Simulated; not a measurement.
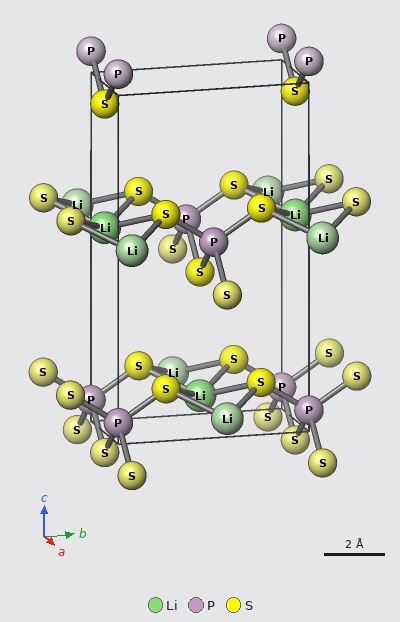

Fig. 1: The input geometry (ball-and-stick view of the cell 2 times as large as that of the calculation, set on its symmetry axes, seen slightly off an axis; neighbours outside the cell are drawn fainter). Near neighbours in the crystal (not all of them lie inside the picture): Li has 4 S at 2.49 Å; P has 4 S at 1.99 to 2.23 Å; S has 2 P at 2.23 Å; S has 2 Li at 2.49 Å and 1 P at 1.99 Å.

**Single-point calculation of LiPS₃**

- system: LiPS₃ (Amm2, 5 atoms in the cell)
- method: DFT PBE, scalar-relativistic, plane waves, PAW, no spin polarisation

The structure was made by swapping elements on the sites of another compound; it need not be a known phase. It belongs to a series of runs on one base structure; here: KNbO3 type (Amm2, No. 38); cell x1.

**Log**
```
Engine: dft, aarch64-unknown-linux-gnu
Pseudopotentials: kind: paw
Pseudopotential: Li, paw, valence charge 3, recommended cutoff 420 eV (normal), Li.paw
Pseudopotential: P, paw, valence charge 5, recommended cutoff 420 eV (normal), P.paw
Pseudopotential: S, paw, valence charge 6, recommended cutoff 420 eV (normal), S.paw
Functional definition: PBE
  parameter kappa = 0.804
  parameter beta = 0.06672455060314922
  exchange = pbe_x(kappa = kappa, mu = beta*pi^2/3)
  correlation = pbe_c(beta = beta)
Crystal: 5 atoms, lattice volume = 137.602 Å³
Basis set: ecut = 420 eV, 2705 PW (Γ), exchange–correlation on 48×90×96 points (8 copies of the dense FFT grid, shifted against one another)
Bands: 18, of which v1, the nominal top of the filled ones, is band 13 counted from 1 (12 counted from 0)
Symmetry: 4 space group operations
Space group: Amm2 (ITA 38), of the structure as read, at distance tolerance 5.2e-5 Å
k-points: 35 of 128 (time reversal used)
Non-local potential: Li, projectors of the file, l = 0: 3, l = 1: 2, l = 2: 1
Non-local potential: P, projectors of the file, l = 0: 2, l = 1: 2, l = 2: 2
Non-local potential: S, projectors of the file, l = 0: 2, l = 1: 2, l = 2: 2
PAW form: soft (Blöchl's): semilocal exchange-correlation on the pseudo side does not see the compensation charge
PAW one-centre angular grid: Li, 110 points (default); XC on 64 Gauss nodes
PAW one-centre angular grid: P, 110 points (default); XC on 64 Gauss nodes
PAW one-centre angular grid: S, 110 points (default); XC on 64 Gauss nodes
Initial density: superposition of atomic densities (neutral atoms: chi_scale 0, normalization atom), corrected by the library's trained network
Initial wavefunctions: pseudopotential atomic-orbital guess
Functional: x = pbe(κ = 0.804, μ = 0.2195149727645171), c = pbe(β = 0.06672455060314922)
SCF iter   1: F=—  HF=-3668.872225 eV  |F-HF|=—  |Δ(HF+E_count)|=         —  Δρ=3.09e-3  dr2=3.36e-2  ethr=1.77e-3  ⟨swp⟩=7.3  Hψ=4016  notcnv=0
preconditioner: auto → none  [insulator: Δε(μ)=0.268 eV  Ē_g=9.751 eV  σ=0.100 eV  W_gap=0.93  n_scr=14 (ndim 8)  ℏωp=15.5 eV  f_vac=0.189  D(μ)=0.06/eV (n_scr^D=0)  ε∞_Penn≈3.5]
SCF iter   2: F=—  HF=-3668.868347 eV  |F-HF|=—  |Δ(HF+E_count)|=   3.88e-3  Δρ=2.48e-3  dr2=2.57e-2  ethr=1.29e-4  ⟨swp⟩=2.3  Hψ=1429  notcnv=0  defer=14
SCF iter   3: F=—  HF=-3668.863159 eV  |F-HF|=—  |Δ(HF+E_count)|=   5.19e-3  Δρ=9.12e-4  dr2=1.28e-3  ethr=9.90e-5  ⟨swp⟩=2.0  Hψ=849  notcnv=0  defer=14
SCF iter   4: F=—  HF=-3668.863161 eV  |F-HF|=—  |Δ(HF+E_count)|=   1.39e-6  Δρ=4.06e-4  dr2=1.62e-4  ethr=4.92e-6  ⟨swp⟩=2.3  Hψ=912  notcnv=0  defer=14
SCF iter   5: F=—  HF=-3668.863272 eV  |F-HF|=—  |Δ(HF+E_count)|=   1.11e-4  Δρ=1.03e-4  dr2=1.83e-5  ethr=6.22e-7  ⟨swp⟩=2.0  Hψ=987  notcnv=0  defer=14
SCF iter   6: F=—  HF=-3668.863437 eV  |F-HF|=—  |Δ(HF+E_count)|=   1.65e-4  Δρ=5.27e-5  dr2=2.74e-6  ethr=7.03e-8  ⟨swp⟩=2.4  Hψ=938  notcnv=0  defer=15
SCF iter   7: F=—  HF=-3668.863440 eV  |F-HF|=—  |Δ(HF+E_count)|=   3.04e-6  Δρ=1.30e-5  dr2=4.18e-7  ethr=1.05e-8  ⟨swp⟩=2.6  Hψ=1085  notcnv=0  defer=14
SCF iter   8: F=-3668.863440 eV  HF=-3668.863440 eV  |F-HF|=8.70e-9  |Δ(HF+E_count)|=   9.15e-8  Δρ=3.72e-6  dr2=3.21e-8  ethr=3.85e-10  ⟨swp⟩=9.5  Hψ=3336  notcnv=0
SCF 1 converged in 8 iterations: F = -3668.863440 eV  dr2 = 3.21e-8
  greatest PAW one-centre occupation: 1.000 electrons in one spin orbital (limit 2), on the Li atom at site 0 (counted from 0), in its partial waves of l = 0
SCF converged after 8 iterations
Free energy (F): -3668.863440 eV
Harris-Foulkes:  -3668.863440 eV  (|F-HF|=8.70e-9)
Internal energy: -3668.862758 eV  (E = F + TS)
E sigma→0 (E₀):  -3668.863099 eV
Entropy (-TS):   -0.000682 eV (-0.136 meV/atom)
Fermi energy:    2.031355 eV
--- Per-component energies (eV) ---
  E_band       = -188.149616
  E_kinetic    = 414.446930
  E_local      = -1108.802217  (includes V_loc(G=0)·N_el)
  E_nonlocal   = 84.773196
  E_hartree    = 396.627551
  E_xc         = -363.650098
  E_vxc        = -336.826367  (∫ρ·V_xc dr)
  E_paw        = -2391.032018  (= ΣΔE_a)
  E_vpaw       = -34.993733  (= ΣTr[D̂ρ^β])
  E_aug_tail   = 0.000023  (compensation charges beyond the density's cutoff)
  E_ewald      = -701.226125
  E_smearing   = -0.000682  (= −TS)
  E_closure    = 0.000000  (closes the sum)
  Σ components = -3668.863440   (vs F -3668.863440, Δ=0.00e0)
--- Forces (eV/Å), atoms counted from 1 ---
  atom   1  Li     0.00000000     0.00000000    -0.00131549
  atom   2  P      0.00000000     0.00000000    -0.01595900
  atom   3  S      0.00000000     0.00000000     0.00705713
  atom   4  S      0.00000000    -0.00196098     0.00505052
  atom   5  S      0.00000000     0.00196098     0.00505052
  max |Σ_I F_I| component: 1.16e-4 eV/Å
--- Stress (GPa, compression-positive) ---
       -0.002383       0.000000       0.000000
        0.000000       0.025180       0.000000
        0.000000       0.000000       0.004226
  P = ⅓ Tr σ = 0.0090 GPa (0.090 kbar)
--- Band table (eV; the first three rows and the last of 35) ---
  k-point 0: bands = ["-43.6927", "-14.0846", "-11.1029", "-10.7661", "-6.4577", "-3.0687", "-2.5896", "-2.4944", "-0.2262", "-0.0924", "1.2214", "1.2344", "1.9107", "2.0996", "4.2401", "5.2701", "5.4177", "7.0433"]
  k-point 1: bands = ["-43.6927", "-14.0771", "-11.1371", "-10.7682", "-6.3531", "-3.0075", "-2.5859", "-2.5426", "-0.4073", "-0.2707", "1.1089", "1.1959", "1.9091", "2.3075", "4.4311", "5.3360", "5.8082", "7.4003"]
  k-point 2: bands = ["-43.6927", "-14.0694", "-11.1707", "-10.7702", "-6.2440", "-2.9423", "-2.5968", "-2.5822", "-0.6701", "-0.3241", "0.9962", "1.1707", "1.9076", "2.4567", "4.6628", "5.4026", "6.3065", "7.7833"]
  k-point 34: bands = ["-43.6906", "-12.6605", "-11.2375", "-10.5148", "-7.4242", "-3.5456", "-3.3879", "-3.0593", "-1.5300", "-0.4358", "0.1314", "0.2951", "0.3502", "3.9910", "4.7628", "5.6111", "7.3469", "7.7170"]
```

The run was set up as follows.

**Input**
```yaml
crystal:
  lattice:
    - [-3.4041496219, 0.0, 0.0]
    - [0.0, -6.6781283094, 0.0]
    - [0.0, 3.3390641547, 6.0528815296]
  atoms:
    - { symbol: Li, position: [0.5, 0.5881242597, 0.1762485193] }
    - { symbol: P, position: [1.0, 0.0613405072, 0.1226810144] }
    - { symbol: S, position: [0.5, 0.9428787522, 0.8857575045] }
    - { symbol: S, position: [1.0, 0.400743123, 0.2996564808] }
    - { symbol: S, position: [1.0, 0.8989133578, 0.2996564808] }
basis:
  ecutwfc: 420
kpoints:
  mp_grid: { grid: [8, 4, 4] }
hamiltonian:
  xc: pbe
scf:
  occupations: { method: gaussian, width: 0.1 }
output:
  forces: true
  stress: true
  eigenvalues: true
```

Launch command:
```bash
dft run input.yaml --threads 1 --pin off --max-ram 2560MiB --backend cpu --events-out ev --progress --plain --runs-dir out
```

**Results in brief**

```tsv
quantity	value
outcome	converged
space group (tolerance 0.01 Å)	Amm2 (38)
electrons treated	26
free energy	−3668.8634 eV
Fermi energy	2.031 eV
gap on the k-point mesh	0.19 eV
pressure	0.01 GPa
largest force (length of the vector)	0.016 eV/Å
hardware	1 thread of Arm Neoverse V1, 24 GiB of memory available, shared host
wall time	9.5 s
peak memory	0.35 GiB
```
